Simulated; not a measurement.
# Simulated STM of Pt(111)-(√3×√3)R30°-C, hcp site

Wanted: filled- and empty-state images of Pt(111)-(√3×√3)R30°-C, hcp site.

Main program and level: unnamed code; plane-wave DFT, PBE, built-in PAW, in the first sound run; inputs show where later runs differ.

## 1. Starting point

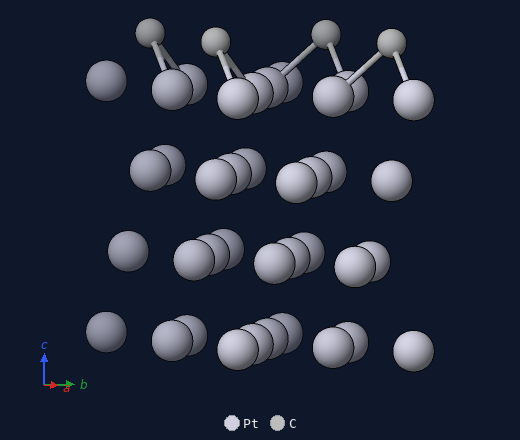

The starting structure, seen from the side, with the c axis up (platinum light grey, carbon light grey). 2×1×1 cells are drawn. Bonds to atoms that aren't drawn are left out. Some periodic images of atoms are drawn too.

The cell holds 13 atoms: 12 Pt and 1 C. Its edges and angles: a = 4.801 Å, b = 4.801 Å, c = 25.243 Å, α = 90.0°, β = 90.0°, γ = 60.0°. Vacuum lies along c.

## 2. Relaxing the slab

The structure is relaxed first, because levels and dipoles at a surface follow the positions of the outer atoms.

input.yaml reads:

```yaml
crystal:
  lattice:
    - [4.8009998959, 0.0, 0.0]
    - [2.4004999479, 4.1577878734, 0.0]
    - [0.0, 0.0, 25.243292953]
  atoms:
    - { symbol: Pt, position: [0.0, 0.0, 0.3367231057] }
    - { symbol: Pt, position: [0.33333333, 0.33333333, 0.3367231057] }
    - { symbol: Pt, position: [0.66666667, 0.66666667, 0.3367231057] }
    - { symbol: Pt, position: [0.0, 0.66666667, 0.4263791208] }
    - { symbol: Pt, position: [0.33333333, 0.0, 0.4263791208] }
    - { symbol: Pt, position: [0.66666667, 0.33333333, 0.4263791208] }
    - { symbol: Pt, position: [0.0, 0.33333333, 0.5160351359] }
    - { symbol: Pt, position: [0.33333333, 0.66666667, 0.5160351359] }
    - { symbol: Pt, position: [0.66666667, 0.0, 0.5160351359] }
    - { symbol: Pt, position: [0.0, 0.0, 0.6056911511] }
    - { symbol: Pt, position: [0.33333333, 0.33333333, 0.6056911511] }
    - { symbol: Pt, position: [0.66666667, 0.66666667, 0.6056911511] }
    - { symbol: C, position: [0.6666666667, 1.0, 0.6632768943] }
kpoints:
  mp_grid: { grid: [7, 7, 1] }
hamiltonian:
  xc: pbe
scf:
  occupations: { method: fermi_dirac, width: 0.1 }
  convergence: { dr2_threshold: 1.0e-08 }
efield:
  axis: 3
  dipole_correction: true
  ramp_position: 0.97
  ramp_width: 0.06
relax:
  f_tol: 0.015
  max_steps: 90
  constraints: [{ sites: [0, 1, 2, 3, 4, 5] }]
output:
  write_potential: true
  write_density: true
  volumetric_format: npy
```

Run with:

```sh
$ dft run input.yaml --threads 4 --pin off --max-ram 6144MiB --backend cpu --events-out ev --progress --plain --runs-dir out
```

Numbers of over 12 decimals in the logs are rounded to 6 here.

What it wrote:

```text
Engine: dft, aarch64-unknown-linux-gnu
Pseudopotentials: kind: paw
Pseudopotential: Pt, paw, valence charge 18, recommended cutoff 420 eV (normal), Pt.paw
Pseudopotential: C, paw, valence charge 4, recommended cutoff 420 eV (normal), C.paw
Functional definition: PBE
  parameter kappa = 0.804
  parameter beta = 0.066725
  exchange = pbe_x(kappa = kappa, mu = beta*pi^2/3)
  correlation = pbe_c(beta = beta)
Crystal: 13 atoms, lattice volume = 503.895 Å³
Basis set: ecut = 420 eV, 9757 PW (Γ), exchange–correlation on 72×72×360 points (8 copies of the dense FFT grid, shifted against one another)
Bands: 132, of which v1, the nominal top of the filled ones, is band 110 counted from 1 (109 counted from 0)
Symmetry: 6 space group operations
Space group: P31m (ITA 157), of the structure as read, at distance tolerance 8.0e-5 Å
k-points: 8 of 49 (time reversal used)
Non-local potential: Pt, projectors of the file, l = 0: 3, l = 1: 2, l = 2: 2, l = 3: 1
Non-local potential: C, projectors of the file, l = 0: 2, l = 1: 2, l = 2: 1
PAW form: soft (Blöchl's): semilocal exchange-correlation on the pseudo side does not see the compensation charge
PAW one-centre angular grid: Pt, 590 points (default); XC on 64 Gauss nodes
PAW one-centre angular grid: C, 110 points (default); XC on 64 Gauss nodes
Initial density: superposition of atomic densities (neutral atoms: chi_scale 0, normalization atom), corrected by the library's trained network
Initial wavefunctions: pseudopotential atomic-orbital guess
Functional: x = pbe(κ = 0.804, μ = 0.219515), c = pbe(β = 0.066725)
SCF iter   1: F=—  HF=-150521.749747 eV  |F-HF|=—  |Δ(HF+E_count)|=         —  Δρ=8.17e-3  dr2=1.58e0  ethr=1.77e-3  p=-0.098 e·Å  D=-3.52e-2 V/Å  ΔV_dip=0.89 eV  dr2_dipole=1.75e-1  V_vac-E_F(+/−)=6.12/5.23 eV  ⟨swp⟩=7.5  Hψ=4536  notcnv=0  defer=41
efield: sawtooth ramp at fractional position 0.9700 (set: `efield.ramp_position`, or a place that a band, a saddle search or an elastic batch's reference lends), width 0.0600; the density the first Hamiltonian is built on has a dipole p = -0.098 e·Å; the dipole correction subtracts the counter field D = -3.52e-2 V/Å, which shifts the + side's vacuum level by +0.89 eV against the − side's; the planar-averaged density in the ramp window peaks in size at 1.6e-5 e/Å³
preconditioner: auto → LDOS  [metal: Δε(μ)=0.022 eV  Ē_g=7.434 eV  σ=0.100 eV  W_gap=0.06  n_scr=108 (ndim 8)  ℏωp=18.4 eV  f_vac=0.575  D(μ)=19.07/eV (n_scr^D=122)  β→1.0]
SCF iter   2: F=—  HF=-150521.712830 eV  |F-HF|=—  |Δ(HF+E_count)|=   3.69e-2  Δρ=4.17e-3  dr2=2.11e-1  ethr=7.16e-4  p=-0.044 e·Å  D=-1.59e-2 V/Å  ΔV_dip=0.40 eV  dr2_dipole=1.32e-3  V_vac-E_F(+/−)=6.08/5.68 eV  ⟨swp⟩=2.1  Hψ=1271  notcnv=0  defer=71
SCF iter   3: F=—  HF=-150521.704348 eV  |F-HF|=—  |Δ(HF+E_count)|=   8.48e-3  Δρ=2.40e-3  dr2=9.68e-2  ethr=9.61e-5  p=-0.061 e·Å  D=-2.18e-2 V/Å  ΔV_dip=0.55 eV  dr2_dipole=2.05e-2  V_vac-E_F(+/−)=6.16/5.61 eV  ⟨swp⟩=2.0  Hψ=1581  notcnv=0  defer=71
SCF iter   4: F=—  HF=-150521.694447 eV  |F-HF|=—  |Δ(HF+E_count)|=   9.90e-3  Δρ=7.23e-4  dr2=9.66e-3  ethr=4.40e-5  p=-0.048 e·Å  D=-1.72e-2 V/Å  ΔV_dip=0.43 eV  dr2_dipole=1.05e-7  V_vac-E_F(+/−)=6.13/5.70 eV  ⟨swp⟩=2.0  Hψ=1494  notcnv=0  defer=71
SCF iter   5: F=—  HF=-150521.693500 eV  |F-HF|=—  |Δ(HF+E_count)|=   9.47e-4  Δρ=2.65e-4  dr2=5.73e-4  ethr=4.39e-6  p=-0.050 e·Å  D=-1.78e-2 V/Å  ΔV_dip=0.45 eV  dr2_dipole=1.20e-5  V_vac-E_F(+/−)=6.14/5.69 eV  ⟨swp⟩=2.0  Hψ=1489  notcnv=0  defer=71
SCF iter   6: F=—  HF=-150521.693512 eV  |F-HF|=—  |Δ(HF+E_count)|=   1.21e-5  Δρ=1.26e-4  dr2=1.66e-4  ethr=2.60e-7  p=-0.050 e·Å  D=-1.80e-2 V/Å  ΔV_dip=0.46 eV  dr2_dipole=3.77e-6  V_vac-E_F(+/−)=6.14/5.68 eV  ⟨swp⟩=2.4  Hψ=1611  notcnv=0  defer=71
SCF iter   7: F=—  HF=-150521.693510 eV  |F-HF|=—  |Δ(HF+E_count)|=   2.45e-6  Δρ=6.94e-5  dr2=6.26e-5  ethr=7.55e-8  p=-0.051 e·Å  D=-1.82e-2 V/Å  ΔV_dip=0.46 eV  dr2_dipole=6.65e-9  V_vac-E_F(+/−)=6.14/5.68 eV  ⟨swp⟩=2.0  Hψ=1447  notcnv=0  defer=71
SCF iter   8: F=—  HF=-150521.693490 eV  |F-HF|=—  |Δ(HF+E_count)|=   1.98e-5  Δρ=3.46e-5  dr2=1.80e-5  ethr=2.85e-8  p=-0.051 e·Å  D=-1.82e-2 V/Å  ΔV_dip=0.46 eV  dr2_dipole=1.89e-7  V_vac-E_F(+/−)=6.14/5.68 eV  ⟨swp⟩=2.4  Hψ=1481  notcnv=0  defer=71
SCF iter   9: F=—  HF=-150521.693054 eV  |F-HF|=—  |Δ(HF+E_count)|=   4.37e-4  Δρ=1.26e-5  dr2=1.65e-6  ethr=8.18e-9  p=-0.051 e·Å  D=-1.82e-2 V/Å  ΔV_dip=0.46 eV  dr2_dipole=2.07e-8  V_vac-E_F(+/−)=6.14/5.68 eV  ⟨swp⟩=2.4  Hψ=1512  notcnv=0  defer=71
SCF iter  10: F=—  HF=-150521.693054 eV  |F-HF|=—  |Δ(HF+E_count)|=   5.35e-7  Δρ=4.04e-6  dr2=1.69e-7  ethr=7.50e-10  p=-0.051 e·Å  D=-1.82e-2 V/Å  ΔV_dip=0.46 eV  dr2_dipole=1.33e-8  V_vac-E_F(+/−)=6.14/5.68 eV  ⟨swp⟩=2.0  Hψ=1476  notcnv=0  defer=71
SCF iter  11: F=—  HF=-150521.693054 eV  |F-HF|=—  |Δ(HF+E_count)|=   1.73e-7  Δρ=1.65e-6  dr2=2.77e-8  ethr=7.70e-11  p=-0.051 e·Å  D=-1.82e-2 V/Å  ΔV_dip=0.46 eV  dr2_dipole=2.75e-9  V_vac-E_F(+/−)=6.14/5.68 eV  ⟨swp⟩=2.2  Hψ=1549  notcnv=0  defer=71
SCF iter  12: F=-150521.693054 eV  HF=-150521.693054 eV  |F-HF|=6.52e-9  |Δ(HF+E_count)|=   4.64e-8  Δρ=8.05e-7  dr2=8.37e-9  ethr=4.55e-12  p=-0.051 e·Å  D=-1.82e-2 V/Å  ΔV_dip=0.46 eV  dr2_dipole=3.85e-10  V_vac-E_F(+/−)=6.14/5.68 eV  ⟨swp⟩=9.4  Hψ=7068  notcnv=0
SCF 1 converged in 12 iterations: F = -150521.693054 eV  dr2 = 8.37e-9
  greatest PAW one-centre occupation: 1.000 electrons in one spin orbital (limit 2), on the Pt atom at site 7 (counted from 0), in its partial waves of l = 0
relax step   1: F+E_penalty+E_count = -150521.69305435 eV  Δ(F+E_penalty+E_count) = +0.000e0 eV  max|allowed force component| = 3.635e0 eV/Å  Δτ_max = 0.0000 Å  (12 SCF iters, accepted)
Initial density: handed on by an earlier stage of this run
Initial wavefunctions: those handed on with the density
iter 1 solved again at ethr=2.26e-4 eV; its pass at ethr=3.10e-3 eV (dr2=4.97e-1 eV) is discarded
SCF iter   1: F=—  HF=-150522.658318 eV  |F-HF|=—  |Δ(HF+E_count)|=         —  Δρ=1.25e-2  dr2=5.04e-1  ethr=2.26e-4  p=-0.051 e·Å  D=-1.82e-2 V/Å  ΔV_dip=0.46 eV  dr2_dipole=7.66e-4  V_vac-E_F(+/−)=6.15/5.69 eV  ⟨swp⟩=2.0  Hψ=4155  notcnv=0  defer=62
[...]
relax step   3: F+E_penalty+E_count = -150522.70468041 eV  Δ(F+E_penalty+E_count) = -1.545e-1 eV  max|allowed force component| = 9.074e-1 eV/Å  Δτ_max = 0.1927 Å  (11 SCF iters, accepted)
[...]
relax step   4: F+E_penalty+E_count = -150522.73918728 eV  Δ(F+E_penalty+E_count) = -3.451e-2 eV  max|allowed force component| = 2.470e-1 eV/Å  Δτ_max = 0.0411 Å  (10 SCF iters, accepted)
[...]
relax step   5: F+E_penalty+E_count = -150522.74578198 eV  Δ(F+E_penalty+E_count) = -6.595e-3 eV  max|allowed force component| = 1.816e-2 eV/Å  Δτ_max = 0.0197 Å  (9 SCF iters, accepted)
SCF iter   1: F=—  HF=-150522.746323 eV  |F-HF|=—  |Δ(HF+E_count)|=         —  Δρ=1.39e-4  dr2=7.40e-5  ethr=3.41e-7  p=-0.006 e·Å  D=-2.08e-3 V/Å  ΔV_dip=0.05 eV  dr2_dipole=1.22e-5  V_vac-E_F(+/−)=5.75/5.69 eV  ⟨swp⟩=2.5  Hψ=1856  notcnv=0  defer=69
efield: sawtooth ramp at fractional position 0.9700 (set: `efield.ramp_position`, or a place that a band, a saddle search or an elastic batch's reference lends), width 0.0600; the density the first Hamiltonian is built on has a dipole p = -0.006 e·Å; the dipole correction subtracts the counter field D = -2.08e-3 V/Å, which shifts the + side's vacuum level by +0.05 eV against the − side's; the planar-averaged density in the ramp window peaks in size at 2.5e-6 e/Å³
preconditioner: auto → LDOS  [metal: Δε(μ)=0.037 eV  Ē_g=7.527 eV  σ=0.100 eV  W_gap=0.09  n_scr=108 (ndim 8)  ℏωp=18.4 eV  f_vac=0.573  D(μ)=18.28/eV (n_scr^D=122)  β→1.0]
SCF iter   2: F=—  HF=-150522.746296 eV  |F-HF|=—  |Δ(HF+E_count)|=   2.68e-5  Δρ=6.39e-5  dr2=5.64e-5  ethr=3.36e-8  p=-0.006 e·Å  D=-2.13e-3 V/Å  ΔV_dip=0.05 eV  dr2_dipole=5.66e-6  V_vac-E_F(+/−)=5.75/5.69 eV  ⟨swp⟩=3.0  Hψ=2291  notcnv=0  defer=69
SCF iter   3: F=—  HF=-150522.746284 eV  |F-HF|=—  |Δ(HF+E_count)|=   1.19e-5  Δρ=2.59e-5  dr2=8.99e-6  ethr=2.56e-8  p=-0.006 e·Å  D=-2.17e-3 V/Å  ΔV_dip=0.05 eV  dr2_dipole=5.70e-8  V_vac-E_F(+/−)=5.75/5.69 eV  ⟨swp⟩=2.1  Hψ=1766  notcnv=0  defer=69
SCF iter   4: F=—  HF=-150522.745816 eV  |F-HF|=—  |Δ(HF+E_count)|=   4.68e-4  Δρ=6.91e-6  dr2=4.15e-7  ethr=4.08e-9  p=-0.006 e·Å  D=-2.15e-3 V/Å  ΔV_dip=0.05 eV  dr2_dipole=2.62e-10  V_vac-E_F(+/−)=5.75/5.69 eV  ⟨swp⟩=2.6  Hψ=1656  notcnv=0  defer=69
SCF iter   5: F=—  HF=-150522.745816 eV  |F-HF|=—  |Δ(HF+E_count)|=   9.23e-8  Δρ=3.31e-6  dr2=1.47e-7  ethr=1.89e-10  p=-0.006 e·Å  D=-2.14e-3 V/Å  ΔV_dip=0.05 eV  dr2_dipole=2.54e-9  V_vac-E_F(+/−)=5.75/5.69 eV  ⟨swp⟩=2.6  Hψ=1815  notcnv=0  defer=69
SCF iter   6: F=—  HF=-150522.745816 eV  |F-HF|=—  |Δ(HF+E_count)|=   4.86e-8  Δρ=1.89e-6  dr2=4.17e-8  ethr=6.68e-11  p=-0.006 e·Å  D=-2.14e-3 V/Å  ΔV_dip=0.05 eV  dr2_dipole=2.05e-11  V_vac-E_F(+/−)=5.75/5.69 eV  ⟨swp⟩=2.1  Hψ=1416  notcnv=0  defer=69
SCF iter   7: F=-150522.745816 eV  HF=-150522.745816 eV  |F-HF|=7.36e-9  |Δ(HF+E_count)|=   1.66e-8  Δρ=8.37e-7  dr2=8.31e-9  ethr=4.55e-12  p=-0.006 e·Å  D=-2.14e-3 V/Å  ΔV_dip=0.05 eV  dr2_dipole=2.57e-10  V_vac-E_F(+/−)=5.75/5.69 eV  ⟨swp⟩=8.1  Hψ=7301  notcnv=0
SCF 6 converged in 7 iterations: F = -150522.745816 eV  dr2 = 8.31e-9
  greatest PAW one-centre occupation: 1.000 electrons in one spin orbital (limit 2), on the Pt atom at site 10 (counted from 0), in its partial waves of l = 0
relax step   6: F+E_penalty+E_count = -150522.74581614 eV  Δ(F+E_penalty+E_count) = -3.416e-5 eV  max|allowed force component| = 2.788e-3 eV/Å  Δτ_max = 0.0028 Å  (7 SCF iters, accepted)
NSCF: frozen V_eff on 8 k-points
the band table was solved once a step of the walk had ended and its energy, with any forces and stress, was formed, with the checks that follow a solve (5533 applications of the Hamiltonian). They found nothing against the state; the energy, forces and stress were not computed again (output.eigenvalues in the input reference)
WARN: The output density's exchange-correlation potential varies sharply where the density is thin. Do not read a vacuum level from v_tot or v_xc, or from such a field of the output density. On a cell that repeats whose density bears no net charge and no dipole along the vacuum's axis use v_es (v_loc + v_h of the components); under efield.dipole_correction with no amplitude use v_es + v_field, which holds any externa [...]
SCF converged after 7 iterations
Free energy (F): -150522.745816 eV
Harris-Foulkes:  -150522.745816 eV  (|F-HF|=7.36e-9)
Internal energy: -150522.153528 eV  (E = F + TS)
E sigma→0 (E₀):  -150522.449672 eV
Entropy (-TS):   -0.592289 eV (-45.561 meV/atom)
Fermi energy:    4.938623 eV
Dipole field:    D = -0.002128 V/Å  (p = -0.005925 e·Å, saw-weighted, corrected)
Work function:   Φ+ = 5.7485 eV   Φ− = 5.6948 eV
Levels:          The Fermi level and band energies are counted from a zero that moves with the ramp; work functions are not
--- Per-component energies (eV) ---
  E_band       = -5491.161518
  E_kinetic    = 7730.194156
  E_local      = -386437.380617  (includes V_loc(G=0)·N_el)
  E_nonlocal   = 2427.353177
  E_hartree    = 188971.232548
  E_xc         = -3183.312238
  E_vxc        = -3684.961750  (∫ρ·V_xc dr)
  E_paw        = -113546.954933  (= ΣΔE_a)
  E_vpaw       = -3468.564447  (= ΣTr[D̂ρ^β])
  E_aug_tail   = 0.002433  (compensation charges beyond the density's cutoff)
  E_efield     = 0.000006  (sawtooth field / dipole correction)
  E_vefield    = -0.267867  (∫n·V_field dr)
  E_ewald      = 153516.711941
  E_smearing   = -0.592289  (= −TS)
  E_closure    = 0.000000  (closes the sum)
  Σ components = -150522.745816   (vs F -150522.745816, Δ=0.00e0)
--- Forces (eV/Å), atoms counted from 1 ---
  atom   1  Pt     0.03924629     0.00000000    -0.53028928
  atom   2  Pt    -0.01962314     0.03398828    -0.53028928
  atom   3  Pt    -0.01962314    -0.03398828    -0.53028928
  atom   4  Pt     0.03201449    -0.05545073     0.53027236
  atom   5  Pt    -0.06402898    -0.00000000     0.53027236
  atom   6  Pt     0.03201449     0.05545073     0.53027236
  atom   7  Pt     0.00000000     0.00000000     0.00170680
  atom   8  Pt    -0.00000000     0.00000000     0.00170680
  atom   9  Pt     0.00000000    -0.00000000    -0.00188157
  atom  10  Pt     0.00214860     0.00000000    -0.00142243
  atom  11  Pt    -0.00107430     0.00186075    -0.00142243
  atom  12  Pt    -0.00107430    -0.00186075    -0.00142243
  atom  13  C     -0.00000000    -0.00000000     0.00278840
  max |Σ_I F_I| component: 2.37e-6 eV/Å
--- Band table (eV; the first three rows and the last of 8) ---
  k-point 0: bands = [... 106 lower, 4.5271, 4.5420, 4.6489, 4.6489, 4.8317, 4.8317, 4.9846, 6.2451, ... 18 higher]
  k-point 1: bands = [... 106 lower, 4.5327, 4.5459, 4.6832, 4.8551, 4.8974, 5.0036, 5.8081, 6.1871, ... 18 higher]
  k-point 2: bands = [... 106 lower, 4.6410, 4.6903, 4.7919, 5.0584, 5.1702, 5.1900, 5.6179, 6.4562, ... 18 higher]
  k-point 7: bands = [... 106 lower, 4.3727, 4.5838, 4.6575, 4.6600, 4.8240, 4.8665, 4.9198, 4.9817, ... 18 higher]
--- Relaxed structure (6 steps of the walk, 6 accepted, 0 SCFs on fresh bases) ---
  F+E_penalty+E_count = -150522.74581614 eV   max|allowed force component| = 2.788e-3 eV/Å
  atoms:
    - { symbol: Pt, position: [-1.6666667277056908e-9, 0, 0.3367231057] }
    - { symbol: Pt, position: [0.333333, 0.333333, 0.3367231057] }
    - { symbol: Pt, position: [0.666667, 0.666667, 0.3367231057] }
    - { symbol: Pt, position: [-5.551115123125783e-17, 0.666667, 0.4263791208] }
    - { symbol: Pt, position: [0.333333, 0.0, 0.4263791208] }
    - { symbol: Pt, position: [0.666667, 0.333333, 0.4263791208] }
    - { symbol: Pt, position: [-5.551115123125783e-17, 0.333333, 0.519947] }
    - { symbol: Pt, position: [0.333333, 0.666667, 0.519947] }
    - { symbol: Pt, position: [0.666667, 0, 0.516409] }
    - { symbol: Pt, position: [0.00440221, 1.6045506621539045e-18, 0.614283] }
    - { symbol: Pt, position: [0.328931, 0.337736, 0.614283] }
    - { symbol: Pt, position: [0.666667, 0.662264, 0.614283] }
    - { symbol: C, position: [0.666667, 1.0, 0.655155] }
```

The job ended after 2.9 min (4 threads of Arm Neoverse N1, shared host; peak memory 1.6 GiB).

Step by step:

```
step  energy less that of the first step (eV)  largest force component (eV/Å)
   1                                   0.0000                          3.6348
   2                                  -0.8572                          2.0386
   3                                  -1.0116                          0.9074
   4                                  -1.0461                          0.2470
   5                                  -1.0527                          0.0182
   6                                  -1.0528                          0.0028
```

Forces are held to the 6 operations that the run works with; a distortion that breaks them can't arise in this run.

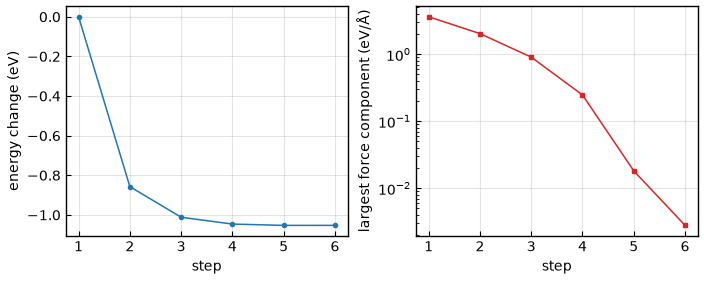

Energy and largest force along the relaxation.

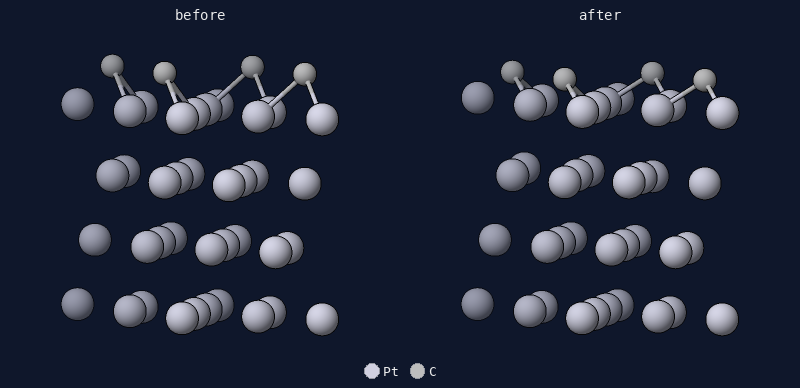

The structure before and after the relaxation, drawn at the same scale. Bonds to atoms that aren't drawn are left out.

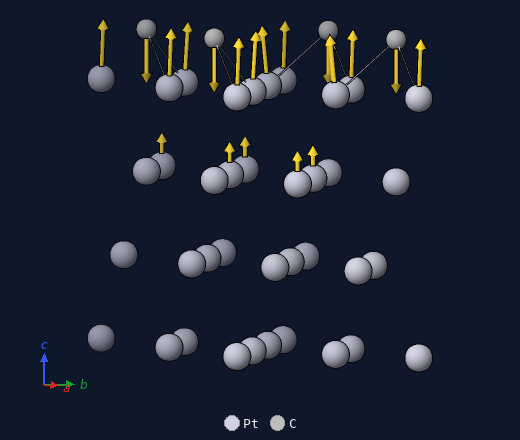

Displacements in the relaxation, exaggerated; the longest in the cell stands for 0.22 Å. Bonds to atoms that aren't drawn are left out. 2×1×1 cells are drawn. Some periodic images of atoms are drawn too.

The atoms that moved most (Å):

```
atom      dx      dy      dz  length
Pt12  -0.011  -0.018   0.217   0.218
Pt11  -0.011   0.018   0.217   0.218
Pt10   0.021   0.000   0.217   0.218
 C13   0.000   0.000  -0.205   0.205
 Pt7   0.000   0.000   0.099   0.099
 Pt8   0.000   0.000   0.099   0.099
 Pt9   0.000   0.000   0.009   0.009
```

Numbers from this step:

- energy at zero smearing: -150522.4497 eV
- work function, upper face: 5.748 eV
- work function, lower face: 5.695 eV
- dipole along the normal: -0.005925 e·Å
- step between the vacuum levels: 0.05371 eV

The relaxation took 6 steps and lowered the energy by 1.1 eV; the largest force on the free atoms ends at 0.0028 eV/Å.

The work function of the upper face is 5.75 eV.

[end of part 1 of 3]

[Logs are printed without paths, hosts, clocks, repeated set-up lines and the standing remarks that a program may print on its own settings, such as how far it seeks lower states.]

[Hosts, paths, dates, database ids (printed as entryN), source tags and the programs' standing remarks are cut or masked in the printed files.]
